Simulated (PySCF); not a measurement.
## NMR shielding calculation of C3H8Si

C3H8Si, SMILES C=CC[SiH3], computed with GIAO BP86/6-31++G** NMR shielding, non-relativistic, gas phase (PySCF 2.14.0).

The geometry comes from this level: GFN2-xTB. It belongs to a series of runs on one base structure; here: BP86/6-31++G**; grid level 1. Figures and captions count atoms from 1; the log counts them from 0 in places.

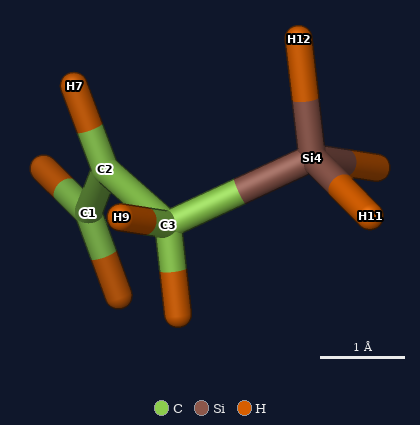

Figure 1. The input geometry (stick view, seen at a tilt; atoms are numbered from 1 in the order of the input). Bond lengths as drawn: C–C 1.32 to 1.49 Å, C–H 1.08 to 1.09 Å, C–Si 1.91 Å and H–Si 1.46 Å.

**Input file**
```
{"job": {"kind": "nmr", "xc": "BP86", "basis": "6-31++G**", "pop": false, "grid": 1}, "charge": 0, "multiplicity": 1}
C      1.565090    -1.256166     0.420083
C      1.020242    -0.055262     0.498477
C      0.122202     0.538481    -0.526262
Si    -1.692433     0.548686     0.071596
H      2.194242    -1.651292     1.199188
H      1.405935    -1.894485    -0.433899
H      1.197964     0.561116     1.370852
H      0.195911    -0.023710    -1.458161
H      0.432362     1.564183    -0.734531
H     -2.117613    -0.823927     0.344690
H     -2.522797     1.139074    -0.980342
H     -1.799908     1.352615     1.290542
```

The first line tells a small driver script what to run in PySCF; the rest is the geometry in Å.

Hardware: 1 CPU thread, shared host.

Launched with:
```bash
OMP_NUM_THREADS=1 python <driver script> task.json out
```

**What the program printed**
```
final grid: 41728 points
cycle   1  E = -408.5335691767  dE =  9.782e-02  |g| = 4.878e-01  |ddm| = 3.403e+00
cycle   2  E = -408.4393897455  dE =  9.418e-02  |g| = 7.433e-01  |ddm| = 2.527e+00
cycle   3  E = -408.6026664337  dE = -1.633e-01  |g| = 4.876e-02  |ddm| = 1.959e+00
cycle   4  E = -408.6033550810  dE = -6.886e-04  |g| = 2.592e-02  |ddm| = 2.376e-01
cycle   5  E = -408.6034774460  dE = -1.224e-04  |g| = 1.493e-02  |ddm| = 5.353e-02
cycle   6  E = -408.6035426900  dE = -6.524e-05  |g| = 2.446e-03  |ddm| = 2.586e-02
cycle   7  E = -408.6035443749  dE = -1.685e-06  |g| = 6.438e-04  |ddm| = 4.210e-03
cycle   8  E = -408.6035445352  dE = -1.603e-07  |g| = 1.471e-04  |ddm| = 1.392e-03
cycle   9  E = -408.6035445423  dE = -7.180e-09  |g| = 2.592e-05  |ddm| = 6.262e-04
cycle  10  E = -408.6035445426  dE = -2.374e-10  |g| = 5.170e-06  |ddm| = 1.242e-04
converged SCF energy = -408.6035445426

GIAO shielding tensors (ppm)
atom      isotropic    diamagn.    paramagn.     s11        s22        s33       span
  0 C       88.931     255.488    -166.557     -2.221    104.203    164.812    167.033
  1 C       64.484     261.783    -197.298    -38.566     65.676    166.343    204.909
  2 C      171.821     256.513     -84.693    158.120    162.744    194.598     36.479
  3 Si     444.255     878.237    -433.981    406.604    440.567    485.594     78.990
  4 H       26.628      29.971      -3.343     23.768     25.835     30.282      6.514
  5 H       26.462      32.036      -5.574     23.308     26.047     30.031      6.723
  6 H       25.397      30.909      -5.512     23.374     24.782     28.035      4.661
  7 H       29.812      34.002      -4.191     26.395     28.991     34.049      7.654
  8 H       29.909      32.509      -2.600     26.226     28.253     35.249      9.023
  9 H       28.143      29.150      -1.007     25.168     26.618     32.643      7.475
 10 H       27.667      28.967      -1.300     24.636     25.393     32.971      8.334
 11 H       27.927      29.144      -1.217     25.057     26.196     32.530      7.473
```

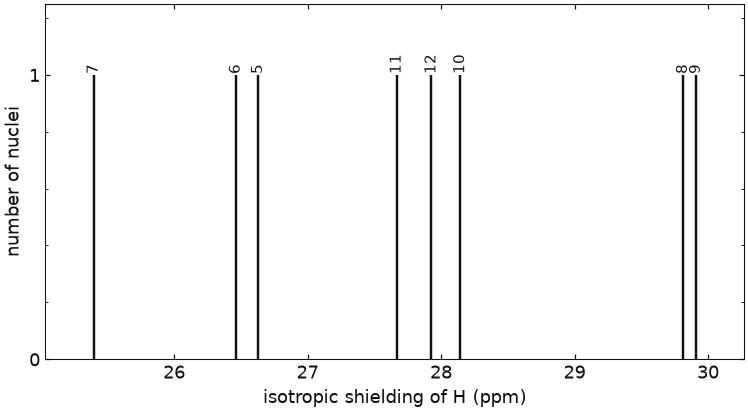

Figure 2. Isotropic shieldings of the hydrogen nuclei in this fixed geometry, labelled by atom number; shielding grows to the right, so chemical shift grows to the left. The least shielded is H7 (25.4 ppm), the most shielded H9 (29.9 ppm).

**Results in brief**

| quantity | value |
| --- | --- |
| outcome | converged |
| total energy | −408.603545 hartree |
| HOMO | −6.10 eV |
| LUMO | −0.87 eV |
| dipole moment | 0.44 D |
| isotropic shielding, C | 64.5 to 171.8 ppm |
| isotropic shielding, Si | 444.3 ppm |
| isotropic shielding, H | 25.4 to 29.9 ppm |
| wall time | 7 s |
| peak memory | 0.44 GiB |

Settings chosen away from the usual ones: BP86/6-31++G**; grid level 1.

Hardware used: one thread of Arm Neoverse V2. The machine was shared with other jobs.
